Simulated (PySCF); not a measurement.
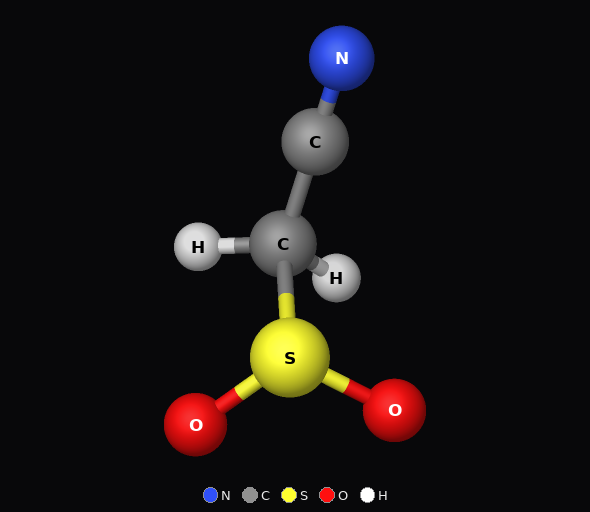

The species has charge −1 and is a spin singlet. The computed structure is the end point of a GFN2-xTB optimisation. No frequency run is at hand to confirm it as a minimum. Method: PBE0/def2-SVPD, gas phase (PySCF 2.14.0).

What is the mean static polarisability?

Answer. 72.2 bohr³.

What is the HOMO energy (Kohn–Sham orbital)?

Answer. −1.65 eV.

Time and hardware: the TDDFT PBE0/def2-SVPD run behind this (8 atoms in its input) needed 13 s of wall time on one thread of Arm Neoverse V1, with a peak memory of 0.58 GiB. The host was shared, so the time is rough.
